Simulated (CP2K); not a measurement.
# Core excitations of maleimide

Aim: the absorption lines of gas-phase maleimide (O K edge), atom by atom, and how they depend on functional, basis and the core-level correction.

Program: CP2K 2026.2. Level of theory: linear-response TDDFT with core-valence separation, all-electron GAPW. Results are calculated unless marked as measured.

**1. Starting point**

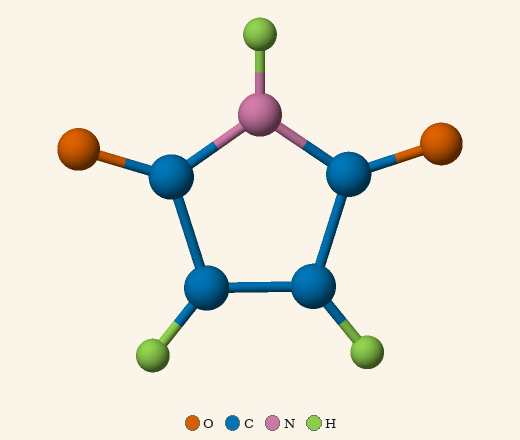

The starting structure, seen tilted (oxygen orange, carbon blue, nitrogen pink, hydrogen green).

Bond lengths: O1–C2 1.215 Å, C2–N3 1.349 Å, N3–C4 1.349 Å, C4–O5 1.215 Å, C4–C6 1.466 Å, C2–C7 1.466 Å, C6–C7 1.335 Å, N3–H8 1.006 Å, C6–H9 1.075 Å, C7–H10 1.075 Å. Angles: O1–C2–N3 128.0°, O1–C2–C7 125.0°, N3–C2–C7 107.0°, C2–N3–C4 110.8°, C2–N3–H8 124.6°, C4–N3–H8 124.6°, N3–C4–O5 128.0°, N3–C4–C6 107.0°, O5–C4–C6 125.0°, C4–C6–C7 107.6°, C4–C6–H9 123.6°, C7–C6–H9 128.8°, C2–C7–C6 107.6°, C2–C7–H10 123.6°.

**2. Relaxing the start structure**

The start structure is a rough guess, built from the bonding pattern.

Input file run.inp:

```
&GLOBAL
  PROJECT mol
  RUN_TYPE GEO_OPT
  PRINT_LEVEL LOW
  PREFERRED_DIAG_LIBRARY SCALAPACK
&END GLOBAL
&MOTION
  &GEO_OPT
    OPTIMIZER BFGS
    MAX_ITER 60
    MAX_FORCE 6.0E-4
    MAX_DR 6.0E-3
    RMS_DR 3.0E-3
  &END GEO_OPT
&END MOTION
&FORCE_EVAL
  &DFT
    BASIS_SET_FILE_NAME BASIS_MOLOPT_UZH
    POTENTIAL_FILE_NAME POTENTIAL_UZH
    CHARGE 0
    &MGRID
      CUTOFF 320
      REL_CUTOFF 40
    &END MGRID
    &SCF
      EPS_SCF 1.0E-6
      MAX_SCF 60
    &END SCF
    &XC
      &XC_FUNCTIONAL PBE
      &END XC_FUNCTIONAL
    &END XC
  &END DFT
  &SUBSYS
    &CELL
      ABC 12 12 12
      PERIODIC XYZ
    &END CELL
    &TOPOLOGY
      &CENTER_COORDINATES
      &END CENTER_COORDINATES
    &END TOPOLOGY
    &COORD
      O     2.366900   -0.343300    0.124100
      C     1.169900   -0.144400    0.063500
      N     0.520300    1.036400    0.120000
      C    -0.812600    0.856000    0.018900
      O    -1.684900    1.701500    0.033100
      C    -1.041000   -0.586100   -0.116000
      C     0.150500   -1.187400   -0.089300
      H     0.969200    1.930400    0.223400
      H    -2.016600   -1.027200   -0.215700
      H     0.378300   -2.235900   -0.162000
    &END COORD
    &KIND O
      BASIS_SET TZV2P-MOLOPT-PBE-GTH-q6
      POTENTIAL GTH-PBE-q6
    &END KIND
    &KIND C
      BASIS_SET TZV2P-MOLOPT-PBE-GTH-q4
      POTENTIAL GTH-PBE-q4
    &END KIND
    &KIND N
      BASIS_SET TZV2P-MOLOPT-PBE-GTH-q5
      POTENTIAL GTH-PBE-q5
    &END KIND
    &KIND H
      BASIS_SET TZV2P-MOLOPT-PBE-GTH-q1
      POTENTIAL GTH-PBE-q1
    &END KIND
  &END SUBSYS
&END FORCE_EVAL
```

Started as:

```
> OMP_NUM_THREADS=2 cp2k.psmp -i run.inp -o run.out
```

Numbers of over 12 decimals in the logs are rounded to 6 here.

What it wrote:

```text
 [... set-up and first SCF ...]
    19 DIIS/Diag.  0.16E-05    1.0     0.00000087       -66.5148150642  1.04E-12
  *** SCF run converged in    19 steps ***
  Electronic density on regular grids:        -36.0000000202       -0.0000000202
  Core density on regular grids:               35.9999999980       -0.0000000020
  Total charge density on r-space grids:       -0.0000000222
  Total charge density g-space grids:          -0.0000000222
  Overlap energy of the core charge distribution:               2.95333e-06
[...]
Total charge density on r-space grids:        0.0000000670
  Total charge density g-space grids:           0.0000000670
  Overlap energy of the core charge distribution:               2.27376e-06
  Self energy of the core charge distribution:               -165.476623
  Core Hamiltonian energy:                                     49.101016
  Hartree energy:                                              67.366108
  Exchange-correlation energy:                                -17.513915
  Total energy:                                               -66.523412
 ENERGY| Total FORCE_EVAL ( QS ) energy [hartree]            -66.523412
```

Wall time 4.8 min (2 threads of Arm Neoverse V2, shared host); peak memory 0.99 GiB; 8 min of CPU time.

The optimisation converged. Bond lengths (Å): O1–C2 1.222, C2–N3 1.402, C2–C7 1.503, N3–C4 1.402, C4–O5 1.222, C4–C6 1.502, C6–C7 1.342, C–H 1.086, N–H 1.015.

**3. O K edge, PBEh(45%), aug-cc-pVDZ**

One atom of each bonding pattern is excited: O1 (bonded to C), counted 2 times.

Input file run.inp:

```
&GLOBAL
  PROJECT mol
  RUN_TYPE ENERGY
  PRINT_LEVEL LOW
  PREFERRED_DIAG_LIBRARY SCALAPACK
&END GLOBAL
&FORCE_EVAL
  &DFT
    BASIS_SET_FILE_NAME EMSL_BASIS_SETS
    POTENTIAL_FILE_NAME POTENTIAL
    AUTO_BASIS RI_XAS MEDIUM
    CHARGE 0
    &MGRID
      CUTOFF 300
      REL_CUTOFF 50
      NGRIDS 5
    &END MGRID
    &QS
      METHOD GAPW
    &END QS
    &POISSON
      PERIODIC NONE
      PSOLVER WAVELET
    &END POISSON
    &SCF
      SCF_GUESS ATOMIC
      EPS_SCF 1.0E-07
      MAX_SCF 60
    &END SCF
    &XC
      &XC_FUNCTIONAL
        &HYB_GGA_XC_PBEH
          _BETA 0.45
        &END HYB_GGA_XC_PBEH
      &END XC_FUNCTIONAL
      &HF
        FRACTION 0.45
        &MEMORY
          MAX_MEMORY 3600
        &END MEMORY
      &END HF
    &END XC
    &XAS_TDP
      &DONOR_STATES
        DEFINE_EXCITED BY_INDEX
        ATOM_LIST 1
        STATE_TYPES 1s
        N_SEARCH 7
        LOCALIZE
      &END DONOR_STATES
      TAMM_DANCOFF T
      N_EXCITED 30
      GRID O 150 200
      &KERNEL
        RI_REGION 3
        &XC_FUNCTIONAL
          &HYB_GGA_XC_PBEH
            _BETA 0.45
          &END HYB_GGA_XC_PBEH
        &END XC_FUNCTIONAL
        &EXACT_EXCHANGE
          FRACTION 0.45
        &END EXACT_EXCHANGE
      &END KERNEL
    &END XAS_TDP
    &LOCALIZE
    &END LOCALIZE
  &END DFT
  &SUBSYS
    &CELL
      ABC 13 13 13
      PERIODIC NONE
    &END CELL
    &TOPOLOGY
      &CENTER_COORDINATES
      &END CENTER_COORDINATES
    &END TOPOLOGY
    &COORD
      O     2.415673   -0.358120    0.129954
      C     1.207104   -0.187351    0.064408
      N     0.544221    1.045887    0.129388
      C    -0.844243    0.883995    0.020930
      O    -1.675532    1.779056    0.041169
      C    -1.065313   -0.594511   -0.122584
      C     0.123458   -1.216673   -0.098123
      H     1.010499    1.940794    0.237422
      H    -2.061286   -1.015979   -0.225978
      H     0.345419   -2.277097   -0.176586
    &END COORD
    &KIND O
      BASIS_SET aug-cc-pVDZ
      POTENTIAL ALL
    &END KIND
    &KIND C
      BASIS_SET aug-cc-pVDZ
      POTENTIAL ALL
    &END KIND
    &KIND N
      BASIS_SET aug-cc-pVDZ
      POTENTIAL ALL
    &END KIND
    &KIND H
      BASIS_SET aug-cc-pVDZ
      POTENTIAL ALL
    &END KIND
  &END SUBSYS
&END FORCE_EVAL
```

What it wrote:

```text
[banner, memory and clock lines left out]
 [... set-up lines ...]
 [... banner ...]
 TOTAL NUMBERS AND MAXIMUM NUMBERS
  Total number of            - Atomic kinds:                                   4
                             - Atoms:                                         10
                             - Shell sets:                                    71
                             - Shells:                                        78
                             - Primitive Cartesian functions:                140
                             - Cartesian basis functions:                    202
                             - Spherical basis functions:                    188
  Maximum angular momentum of the orbital basis functions:                     2
 SCF PARAMETERS         Density guess:                                    ATOMIC
                        max_scf:                                              60
                        max_scf_history:                                       0
                        max_diis:                                              4
                        eps_scf:                                        1.00E-07
                        eps_scf_history:                                0.00E+00
                        eps_diis:                                       1.00E-01
                        eps_eigval:                                     1.00E-05
                        level_shift [a.u.]:                             0.000000
                        Mixing method:                           DIRECT_P_MIXING
                        No outer SCF
 Extrapolation method: initial_guess
 Number of electrons:                                                         50
 Number of occupied orbitals:                                                 25
 Number of molecular orbitals:                                                25
 Number of orbital functions:                                                188
 Number of independent orbital functions:                                    188
 SCF WAVEFUNCTION OPTIMIZATION
  Step     Update method      Time    Convergence         Total energy    Change
     1 P_Mix/Diag. 0.40E+00   13.3     1.16475891      -361.0775933331 -3.61E+02
     2 P_Mix/Diag. 0.40E+00    2.6     0.65748579      -360.0527384363  1.02E+00
     3 P_Mix/Diag. 0.40E+00    2.6     0.36693936      -359.5836042146  4.69E-01
     4 P_Mix/Diag. 0.40E+00    2.6     0.20778026      -359.3571009893  2.27E-01
     5 P_Mix/Diag. 0.40E+00    2.6     0.11761983      -359.2416524291  1.15E-01
     6 P_Mix/Diag. 0.40E+00    2.6     0.06649125      -359.1799937254  6.17E-02
     7 DIIS/Diag.  0.33E-02    2.7     0.05722817      -359.1458426793  3.42E-02
     8 DIIS/Diag.  0.94E-03    2.6     0.00059938      -359.0989413794  4.69E-02
     9 DIIS/Diag.  0.14E-02    2.6     0.00143716      -359.0989387722  2.61E-06
    10 DIIS/Diag.  0.12E-02    2.6     0.00136723      -359.0989419626 -3.19E-06
    11 DIIS/Diag.  0.12E-03    2.5     0.00013553      -359.0989444030 -2.44E-06
    12 DIIS/Diag.  0.57E-04    2.6     0.00002815      -359.0989444179 -1.49E-08
    13 DIIS/Diag.  0.17E-04    2.6     0.00001351      -359.0989444195 -1.67E-09
    14 DIIS/Diag.  0.16E-05    2.6     0.00000140      -359.0989444198 -2.16E-10
    15 DIIS/Diag.  0.63E-06    2.6     0.00000064      -359.0989444198 -4.43E-12
    16 DIIS/Diag.  0.14E-06    2.6     0.00000016      -359.0989444198 -7.96E-13
    17 DIIS/Diag.  0.92E-07    2.6     0.00000008      -359.0989444198 -2.27E-13
  *** SCF run converged in    17 steps ***
  Electronic density on regular grids:        -37.0055090484       12.9944909516
  Core density on regular grids:               50.0000000000       -0.0000000000
  Hard and soft densities (Lebedev):         -245.1991689275     -232.2046773773
  Total Rho_soft + Rho1_hard - Rho1_soft      -50.0000005985
  Total charge density (r-space):              -0.0000005985
  Total Rho_soft + Rho0_soft (g-space):        -0.0000006794
  Overlap energy of the core charge distribution:               9.17298e-06
  Self energy of the core charge distribution:               -314.302226
  Core Hamiltonian energy:                                    -48.445392
  Hartree energy:                                             108.072556
  Exchange-correlation energy:                                -10.722511
  Hartree-Fock Exchange energy:                               -20.163575
  GAPW| Exc from hard and soft atomic rho1:                   -15.585598
  GAPW| local Eh = 1 center integrals:                        -57.952207
  Total energy:                                              -359.098944
  !===========================================================================!
  !                              XAS TDP                                      !
  !    Starting TDDFPT driven X-rays absorption spectroscopy calculations     !
  !===========================================================================!
  # Create and initialize the XAS_TDP environment
 LOCALIZE| The spread relative to a set of orbitals is computed
 LOCALIZE| Orbitals to be localized: Those with index between          1 and        7
 LOCALIZE| Spread defined by the Berry phase operator
 LOCALIZE| Optimal unitary transformation generated by Jacobi algorithm
  XAS_TDP| Reference calculation: Restricted Closed-Shell Kohn-Sham
  XAS_TDP| Tamm-Dancoff Approximation (TDA): On
  XAS_TDP| Transition Dipole Representation: VELOCITY
  XAS_TDP| EPS_PGF_XAS: 1.0E-05 (= EPS_PGF_ORB)
  XAS_TDP| EPS_FILTER: 1.0E-10
  XAS_TDP| Radial Grid(s) Info: Kind,  na,  nr
                                   O, 150, 200
  XAS_TDP| RI Region's Radius:  3.00 Ang
  XAS_TDP| XC Kernel Functional(s) used for the kernel:
 [... set-up lines ...]
  XAS_TDP| Exact Exchange Kernel: Yes
  EXACT_EXCHANGE| Scale: 0.450
  EXACT_EXCHANGE| Potential : Coulomb
  EXACT_EXCHANGE| EPS_SCREENING: 1.0E-08
  XAS_TDP| Overlap matrix occupation:  1.00
  # Localizing core orbitals for better identification
    Spread Functional     sum_in -w_i ln(|z_in|^2)    sum_in w_i(1-|z_in|^2)
                          sum_in w_i(1-|z_in|^2)/n
    Initial Spread (Berry) :                 4.0353405243        3.9224972561
                                             0.5603567509
    Localization by iterative Jacobi rotation
    Localization  for spin   1 converged in      3 iterations
    Spread Functional     sum_in -w_i ln(|z_in|^2)    sum_in w_i(1-|z_in|^2)
                          sum_in w_i(1-|z_in|^2)/n
    Total Spread (Berry) :                   0.5715261853        0.5709869861
                                             0.0815695694
  # Diagonalize localized MOs wrt the KS matrix in the subspace of each excited
    atom for better donor state identification.
  # Assign the relevant subset of the    7  lowest energy MOs to excited atoms
                    Associated    Associated        Distance to   MO spread (Ang^2)
  Spin  MO index    atom index     atom kind    MO center (Ang)   -w_i ln(|z_ij|^2)
     1         2             1             O          1.305E-04           1.498E-02
  # Integrating the xc kernel on the atomic grids ...
      Excited atom, natoms in RI_REGION:
                 1                    6
  # Computing the RI 3-center Coulomb integrals ...
  # Computing the RI 3-center Exchange integrals for batch    1(/   1) of 1 atoms of kind: O
  # Start of calculations for donor state of type 1s for atom   1 of kind O
    The following localized MO(s) have been associated with the donor state(s)
    based on the overlap with the components of a minimal STO basis:
                                             Spin   MO index     overlap(sum)
                                                1          2          0.99580
    The next best overlap for spin 1 is 0.00000 for MO with index    1
    Mulliken population analysis retricted to the associated MO(s) yields:
                                                  Spin  MO index     charge
                                                     1         2      0.996
    Calculations done:
    First singlet XAS excitation energy (eV):                526.371070
  !===========================================================================!
  !     End of TDDFPT driven X-rays absorption spectroscopy calculations      !
  !===========================================================================!
 ENERGY| Total FORCE_EVAL ( QS ) energy [hartree]           -359.098944
```

Wall time 61 s (2 threads); peak memory 1.9 GiB.

188 basis functions. The leading line of an atom is its first one with 35 % of the strongest within 2.5 eV of its lowest line over the strength cut. The first lines with a strength over 0.0015, states within 0.01 eV together:

| atom | energy (eV) | states | strength, one atom |
| --- | --- | --- | --- |
| O1 (bonded to C), 2 alike | 526.37 | 1 | 0.0363 |
|  | 531.69 | 1 | 0.0053 |
|  | 532.40 | 1 | 0.0022 |
|  | 533.13 | 1 | 0.0024 |
|  | 533.17 | 1 | 0.0019 |
|  | 533.54 | 1 | 0.0019 |
|  | 533.90 | 1 | 0.0017 |

On this uncorrected scale the thresholds (GW2X ionisation energy less its shift, from the run below) lie at O1 533.5 eV; lines above them are discretised continuum.

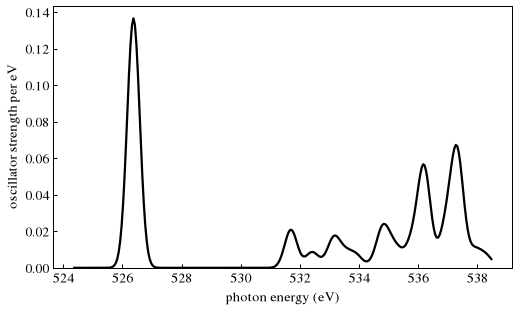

The O K spectrum of all atoms, Gaussian full width 0.5 eV.

**4. GW2X correction, O K edge**

Changed: GW2X switched on. The orbitals of the earlier run with this functional and basis are copied in, so most of the SCF is skipped.

run.inp: that of step 3 with these lines changed.

```diff
@@ -25,3 +25,3 @@
     &SCF
-      SCF_GUESS ATOMIC
+      SCF_GUESS RESTART
       EPS_SCF 1.0E-07
@@ -64,2 +64,4 @@
       &END KERNEL
+      &GW2X
+      &END GW2X
     &END XAS_TDP
```

What it wrote:

```text
 [... SCF ...]
 Total energy:                                              -359.098944
 [...]
  # Start of calculations for donor state of type 1s for atom   1 of kind O
    The following localized MO(s) have been associated with the donor state(s)
    based on the overlap with the components of a minimal STO basis:
                                             Spin   MO index     overlap(sum)
                                                1          2          0.99580
    The next best overlap for spin 1 is 0.00000 for MO with index    1
    Mulliken population analysis retricted to the associated MO(s) yields:
                                                  Spin  MO index     charge
                                                     1         2      0.996
    - GW2X correction for donor MO with spin  1 and MO index    2:
                             iteration                convergence (eV)
                                     1                       15.911756
                                     2                        5.740757
                                     3                        0.222636
                                     4                        0.000256
      Final GW2X shift for this donor MO (eV):   4.646145
    Calculations done:
    First singlet XAS excitation energy (eV):                531.017211
    Ionization potentials for XPS (GW2X):                    538.127406
  !===========================================================================!
  !     End of TDDFPT driven X-rays absorption spectroscopy calculations      !
  !===========================================================================!
 ENERGY| Total FORCE_EVAL ( QS ) energy [hartree]           -357.435204
```

The job ended after 20 s (2 threads; peak memory 2 GiB; 35 s of CPU time).

The closing ENERGY line (-357.435 Ha) differs from the SCF total energy (-359.099 Ha); it is printed after the GW2X step and isn't used here.

Against PBEh(45%) in aug-cc-pVDZ, the leading line moves by +4.65 eV, to 531.02 eV.

| atom | GW2X shift (eV) | core ionisation energy (eV) | leading line (eV) | term value (eV) |
| --- | --- | --- | --- | --- |
| O1 | 4.65 | 538.13 | 531.02 | 7.11 |

**5. Another functional, O K edge**

Changed: functional from PBEh(45%) to PBE.

run.inp: that of step 3 with these lines changed.

```diff
@@ -31,12 +31,5 @@
       &XC_FUNCTIONAL
-        &HYB_GGA_XC_PBEH
-          _BETA 0.45
-        &END HYB_GGA_XC_PBEH
+        &PBE
+        &END PBE
       &END XC_FUNCTIONAL
-      &HF
-        FRACTION 0.45
-        &MEMORY
-          MAX_MEMORY 3600
-        &END MEMORY
-      &END HF
     &END XC
@@ -56,9 +49,5 @@
         &XC_FUNCTIONAL
-          &HYB_GGA_XC_PBEH
-            _BETA 0.45
-          &END HYB_GGA_XC_PBEH
+          &PBE
+          &END PBE
         &END XC_FUNCTIONAL
-        &EXACT_EXCHANGE
-          FRACTION 0.45
-        &END EXACT_EXCHANGE
       &END KERNEL
```

What it wrote:

```text
 [... SCF ...]
 Total energy:                                              -359.091159
 [...]
  # Start of calculations for donor state of type 1s for atom   1 of kind O
    The following localized MO(s) have been associated with the donor state(s)
    based on the overlap with the components of a minimal STO basis:
                                             Spin   MO index     overlap(sum)
                                                1          2          0.99394
    The next best overlap for spin 1 is 0.00000 for MO with index    1
    Mulliken population analysis retricted to the associated MO(s) yields:
                                                  Spin  MO index     charge
                                                     1         2      0.994
    Calculations done:
    First singlet XAS excitation energy (eV):                507.505030
  !===========================================================================!
  !     End of TDDFPT driven X-rays absorption spectroscopy calculations      !
  !===========================================================================!
 ENERGY| Total FORCE_EVAL ( QS ) energy [hartree]           -359.091159
```

Run time: 46 s. Hardware: 2 threads; peak memory 1.1 GiB; 72 s of CPU time.

Against PBEh(45%) in aug-cc-pVDZ, the leading line moves by -18.87 eV, to 507.50 eV; the strength of O1's goes from 0.0363 to 0.0133, so the two may not be the same state. The next line of O1 over the strength cut lies 3.52 eV higher, against 5.32.

(Part 1 of 2 ends here.)

[Banner, clock and machine lines of the logs are left out without a mark of their own.]

[Logs are printed without paths, hosts, clocks, repeated set-up lines and the standing remarks that a program may print on its own settings, such as how far it seeks lower states.]

[Hosts, paths, dates, database ids (printed as entryN), source tags and the programs' standing remarks are cut or masked in the printed files.]
